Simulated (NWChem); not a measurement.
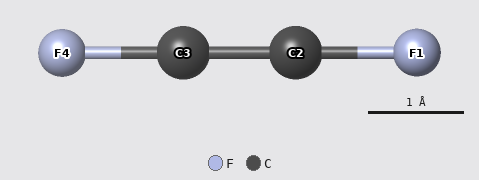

*The structure (ball-and-stick view, seen on its broad side; atoms are numbered from 1 in the order of the input).*

## C2F2: single-point calculation

C2F2, computed with PBE/6-31+G*, RKS, dispersion D3(0) (NWChem 7.3.0).

Input
```
start nw
memory stack 880 mb heap 220 mb global 1100 mb

geometry units angstrom noautosym nocenter noautoz
F    -0.150250    0.143100    1.857900
C    -0.047550    0.045300    0.588300
C     0.047550   -0.045300   -0.588300
F     0.150250   -0.143100   -1.857900
end

basis spherical bse
* library 6-31+G*
end

dft
xc xpbe96 cpbe96
disp vdw 3
grid fine
convergence energy 1e-08
iterations 100
mulliken
noprint "final vectors analysis"
end

task dft energy
```

Hardware: 1 thread of Intel Xeon (Sapphire Rapids), 16 GiB of memory available, shared host.

Launched with:
```bash
nwchem nw.nw > nw.out
```

Log
```
Northwest Computational Chemistry Package (NWChem) 7.3.0
             --------------------------------------------------------

           Job information
           ---------------

    nwchem branch   = 7.3.0
    use scalapack   = T
    input           = nw.nw
    prefix          = nw.
    data base       = ./nw.db
    status          = startup
    nproc           =        1

           Memory information
           ------------------

    heap     =     28835836 doubles =      220.0 Mbytes
    stack    =    115343361 doubles =      880.0 Mbytes
    global   =    144179200 doubles =     1100.0 Mbytes (distinct from heap & stack)
    total    =    288358397 doubles =     2200.0 Mbytes
    verify   = yes
    hardfail = no

           Directory information
           ---------------------

  0 permanent = .
  0 scratch   = .

                                NWChem Input Module
                                -------------------

 Scaling coordinates for geometry "geometry" by  1.889725989
 (inverse scale =  0.529177249)

                             Geometry "geometry" -> ""
                             -------------------------

 Output coordinates in angstroms (scale by  1.889725989 to convert to a.u.)

  No.       Tag          Charge          X              Y              Z
 ---- ---------------- ---------- -------------- -------------- --------------
    1 F                    9.0000    -0.15025000     0.14310000     1.85790000
    2 C                    6.0000    -0.04755000     0.04530000     0.58830000
    3 C                    6.0000     0.04755000    -0.04530000    -0.58830000
    4 F                    9.0000     0.15025000    -0.14310000    -1.85790000

      Atomic Mass
      -----------

      F                 18.998400
      C                 12.000000

 Effective nuclear repulsion energy (a.u.)      95.5110038701

            Nuclear Dipole moment (a.u.)
            ----------------------------
        X                 Y               Z
 ---------------- ---------------- ----------------
     0.0000000000     0.0000000000     0.0000000000

            XYZ format geometry
            -------------------
     4
 geometry
 F                    -0.15025000     0.14310000     1.85790000
 C                    -0.04755000     0.04530000     0.58830000
 C                     0.04755000    -0.04530000    -0.58830000
 F                     0.15025000    -0.14310000    -1.85790000

 ==============================================================================
                                internuclear distances
 ------------------------------------------------------------------------------
       center one      |      center two      | atomic units |  angstroms
 ------------------------------------------------------------------------------
    2 C                |   1 F                |     2.41412  |     1.27750
    3 C                |   2 C                |     2.23726  |     1.18391
    4 F                |   3 C                |     2.41412  |     1.27750
 ------------------------------------------------------------------------------
                         number of included internuclear distances:          3
 ==============================================================================

 ==============================================================================
                                 internuclear angles
 ------------------------------------------------------------------------------
        center 1       |       center 2       |       center 3       |  degrees
 ------------------------------------------------------------------------------
    1 F                |   2 C                |   3 C                |   180.00
    2 C                |   3 C                |   4 F                |   180.00
 ------------------------------------------------------------------------------
                            number of included internuclear angles:          2
 ==============================================================================

 Summary of "ao basis" -> "" (spherical)
 ------------------------------------------------------------------------------
       Tag                 Description            Shells   Functions and Types
 ---------------- ------------------------------  ------  ---------------------
 *                          6-31+G*                   on all atoms

  pbe96 is a nonlocal functional; adding pw91lda local functional.

                                 NWChem DFT Module
                                 -----------------

                      Basis "ao basis" -> "ao basis" (spherical)
                      -----
  [basis functions not shown]

 Summary of "ao basis" -> "ao basis" (spherical)
 ------------------------------------------------------------------------------
       Tag                 Description            Shells   Functions and Types
 ---------------- ------------------------------  ------  ---------------------
 F                          6-31+G*                  8       18   4s3p1d
 C                          6-31+G*                  8       18   4s3p1d

 Summary of "ao basis" -> "ao basis" (spherical)
 ------------------------------------------------------------------------------
       Tag                 Description            Shells   Functions and Types
 ---------------- ------------------------------  ------  ---------------------
 F                          6-31+G*                  8       18   4s3p1d
 C                          6-31+G*                  8       18   4s3p1d

  Caching 1-el integrals
  itol2e modified to match energy
  convergence criterion.
  tol_rho modified to match energy
  convergence criterion.

            General Information
            -------------------
          SCF calculation type: DFT
          Wavefunction type:  closed shell.
          No. of atoms     :     4
          No. of electrons :    30
           Alpha electrons :    15
            Beta electrons :    15
          Charge           :     0
          Spin multiplicity:     1
          Use of symmetry is: off; symmetry adaption is: off
          Maximum number of iterations: 100
          AO basis - number of functions:    72
                     number of shells:    32
          Convergence on energy requested:  1.00D-08
          Convergence on density requested:  1.00D-05
          Convergence on gradient requested:  5.00D-04

              XC Information
              --------------
          PerdewBurkeErnzerhof Exchange Functional  1.000
            Perdew 1991 LDA Correlation Functional  1.000 local
           PerdewBurkeErnz. Correlation Functional  1.000 non-local

             Grid Information
             ----------------
          Grid used for XC integration:  fine
          Radial quadrature: Mura-Knowles
          Angular quadrature: Lebedev.
          Tag              B.-S. Rad. Rad. Pts. Rad. Cut. Ang. Pts.
          ---              ---------- --------- --------- ---------
          F                   0.50       70          11.0       590
          C                   0.70       70          10.0       590
          Grid pruning is: on
          Number of quadrature shells:   280
          Spatial weights used:  Erf1

          Convergence Information
          -----------------------
          Convergence aids based upon iterative change in
          total energy or number of iterations.
          Levelshifting, if invoked, occurs when the
          HOMO/LUMO gap drops below (HL_TOL):  1.00D-02
          DIIS, if invoked, will attempt to extrapolate
          using up to (NFOCK): 10 stored Fock matrices.

                    Damping( 0%)  Levelshifting(0.5)       DIIS
                  --------------- ------------------- ---------------
          dE  on:    start            ASAP                start
          dE off:    2 iters        100 iters           100 iters

      Screening Tolerance Information
      -------------------------------
          Density screening/tol_rho:  1.00D-11
          AO Gaussian exp screening on grid/accAOfunc:  18
          CD Gaussian exp screening on grid/accCDfunc:  20
          XC Gaussian exp screening on grid/accXCfunc:  20
          Schwarz screening/accCoul:  1.00D-09

      Dispersion Parameters
      ---------------------

             DFT-D3 Model
          s6 scale factor  :        1.000000000000
          s8 scale factor  :        0.722000000000
          sr6 scale factor :        1.217000000000
          sr8 scale factor :        1.000000000000
              vdW contrib  :       -0.000351277107

      Superposition of Atomic Density Guess
      -------------------------------------

 Sum of atomic energies:        -274.08349482

      Non-variational initial energy
      ------------------------------

 Total energy =    -275.529823
 1-e energy   =    -568.133998
 2-e energy   =     197.093171
 HOMO         =      -0.291492
 LUMO         =       0.019201

   Time after variat. SCF:      0.2

     ---------------------------------------------
      Total Density - Mulliken Population Analysis
     ---------------------------------------------

    Atom       Charge   Shell Charges
 -----------   ------   -------------------------------------------------------
    1 F    9     9.42   2.00  0.93  3.32  1.06  1.98  0.08  0.04  0.01
    2 C    6     5.58   2.00  0.63  1.79  0.54  0.46 -0.08  0.16  0.08
    3 C    6     5.58   2.00  0.63  1.79  0.54  0.46 -0.08  0.16  0.08
    4 F    9     9.42   2.00  0.93  3.32  1.06  1.98  0.08  0.04  0.01
   Time prior to 1st pass:      0.2

 Grid_pts file          = ./nw.gridpts.0
 Record size in doubles =  12289        No. of grid_pts per rec  =   3070
 Max. records in memory =     61        Max. recs in file   = *********

           Memory utilization after 1st SCF pass:
           Heap Space remaining (MW):        0.00                  12
          Stack Space remaining (MW):      115.34           115342828

   convergence    iter        energy       DeltaE   RMS-Dens  Diis-err    time
 ---------------- ----- ----------------- --------- --------- ---------  ------
 d= 0,ls=0.0,diis     1   -275.4131994421 -3.71D+02  1.91D-02  6.94D-01     0.7
 d= 0,ls=0.0,diis     2   -275.4046634378  8.54D-03  8.34D-03  7.47D-01     1.2
 d= 0,ls=0.0,diis     3   -275.4633587524 -5.87D-02  2.89D-03  2.04D-01     1.7
 d= 0,ls=0.0,diis     4   -275.4792273173 -1.59D-02  8.38D-04  7.65D-03     2.2
 d= 0,ls=0.0,diis     5   -275.4799253227 -6.98D-04  9.30D-05  1.19D-04     2.7
  Resetting Diis
 d= 0,ls=0.0,diis     6   -275.4799403451 -1.50D-05  1.34D-05  5.99D-07     3.2
 d= 0,ls=0.0,diis     7   -275.4799404015 -5.64D-08  7.30D-07  1.53D-09     3.7
 d= 0,ls=0.0,diis     8   -275.4799404013  2.55D-10  4.22D-07  4.69D-09     4.2

         Total DFT energy =     -275.479940401258
      One electron energy =     -568.885819218687
           Coulomb energy =      229.291055557882
    Exchange-Corr. energy =      -31.395829333402
 Nuclear repulsion energy =       95.511003870056

    Dispersion correction =       -0.000351277107

 Numeric. integr. density =       29.999999986739

     Total iterative time =      4.0s

     ---------------------------------------------
      Total Density - Mulliken Population Analysis
     ---------------------------------------------

    Atom       Charge   Shell Charges
 -----------   ------   -------------------------------------------------------
    1 F    9     9.35   2.00  0.94  3.30  1.09  1.80  0.12  0.09  0.02
    2 C    6     5.65   2.00  0.62  2.07  0.52  0.30 -0.11  0.17  0.07
    3 C    6     5.65   2.00  0.62  2.07  0.52  0.30 -0.11  0.17  0.07
    4 F    9     9.35   2.00  0.94  3.30  1.09  1.80  0.12  0.09  0.02

     -------------------------------------------
      Total Density - Lowdin Population Analysis
     -------------------------------------------

    Atom       Charge   Shell Charges
 -----------   ------   -------------------------------------------------------
    1 F    9     9.11   1.99  0.90  3.14  0.70  1.86  0.14  0.34  0.05
    2 C    6     5.89   1.98  0.46  1.82  0.28  1.00  0.05  0.11  0.18
    3 C    6     5.89   1.98  0.46  1.82  0.28  1.00  0.05  0.11  0.18
    4 F    9     9.11   1.99  0.90  3.14  0.70  1.86  0.14  0.34  0.05

 center of mass
 --------------
 x =   0.00000000 y =   0.00000000 z =   0.00000000

 moments of inertia (a.u.)
 ------------------
         500.987201397043           3.102030038849          40.275015866554
           3.102030038849         501.289707623165         -38.359078722134
          40.275015866554         -38.359078722134           6.211430723756

     Multipole analysis of the density
     ---------------------------------

     L   x y z        total         alpha         beta         nuclear
     -   - - -        -----         -----         ----         -------
     0   0 0 0     -0.000000    -15.000000    -15.000000     30.000000

     1   1 0 0     -0.000000     -0.000000     -0.000000      0.000000
     1   0 1 0      0.000000      0.000000      0.000000      0.000000
     1   0 0 1      0.000000      0.000000      0.000000      0.000000

     2   2 0 0    -15.210709     -8.379353     -8.379353      1.547996
     2   1 1 0      0.001901      0.738129      0.738129     -1.474357
     2   1 0 1      0.024670      9.583456      9.583456    -19.142242
     2   0 2 0    -15.210523     -8.307372     -8.307372      1.404221
     2   0 1 1     -0.023488     -9.127562     -9.127562     18.231636
     2   0 0 2    -15.513554   -126.111537   -126.111537    236.709519

 Task  times  cpu:        4.2s     wall:        4.2s
 Total times  cpu:        4.2s     wall:        4.2s
```

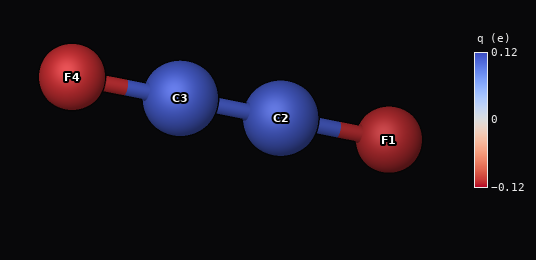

*Löwdin charges, as the colour of each atom (ball-and-stick view, seen at a tilt; atoms are numbered from 1 in the order of the input).*

By element: F −0.11 and C +0.11 e.

Key numbers

```csv
quantity,value
outcome,converged
total energy,−275.479940 hartree
dispersion energy,−0.000351 hartree
basis functions,72
dipole moment,0.00 D
wall time,4.8 s
peak memory,0.11 GiB
```
